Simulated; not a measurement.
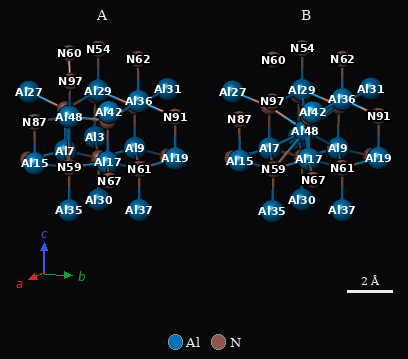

Two geometries of a defect cell of composition Al48N49 (cell charge +1), drawn at one scale. One is the start of a relaxation, the other its converged end. A ball-and-stick model of the atoms within 4.2 Å of the atom that moves most (axes of the cell of the calculation (origin shifted)), seen slightly off an axis.

Method: DFT, PBEsol, PAW, plane waves. Settings: plane-wave cutoff 420 eV; k-point mesh 1 × 1 × 1; mesh shifted by (0.25, 0.25, 0.25); no spin polarisation; atoms relaxed in a fixed cell; force threshold 0.03 eV/Å; at most 80 steps.

Question: Which of the two is the end point?

Answer: Structure A is the relaxed one. The largest move is that of an Al atom, 1.93 Å along [2 −1 1]. By element the largest moves are Al 1.93 Å, N 1.11 Å. The lattice vectors keep their values. Near-neighbour distances that change, for instance: Al–Al 2.040 → 4.019 Å, Al–N 3.719 → 1.899 Å, Al–N 2.066 → 3.574 Å, N–N 1.911 → 2.978 Å. New near contacts form: Al–N (2.40 → 1.80 Å), Al–N (3.72 → 1.90 Å), N–N (1.90 → 1.30 Å). Near contacts open: Al–Al (2.01 → 2.71 Å), Al–Al (2.02 → 2.67 Å), Al–Al (2.04 → 4.02 Å), Al–Al (2.38 → 3.16 Å). Among the angles between lasting bonds that change: Al–N–Al 169.4° → 114.0°, Al–N–Al 167.9° → 115.9°, Al–N–Al 132.7° → 179.9°. After 20 accepted moves (22 points after the start) the energy has fallen by 15.869 eV per cell of the calculation. Largest force component: 9 eV/Å at the start, 0.015 eV/Å at the end. The line search rejected the trial steps at points 17, 18 of the run, counted from 0.

Limits of the set-up: the cell is charged, on a uniform background, and energies carry no finite-size correction.

Time and hardware: a run of the PBEsol relaxation behind this (97 atoms in its input) took 16 s (wall time) on one NVIDIA GB200 GPU, with 8 threads of Arm Neoverse V2. The command was `dft run in.yaml --threads 8 --pin off --max-ram 118750MiB --runs-dir r --events-out ev --progress --plain --backend cuda --devices 0, --max-vram 170GiB`. The host was shared, and the program was a development build.
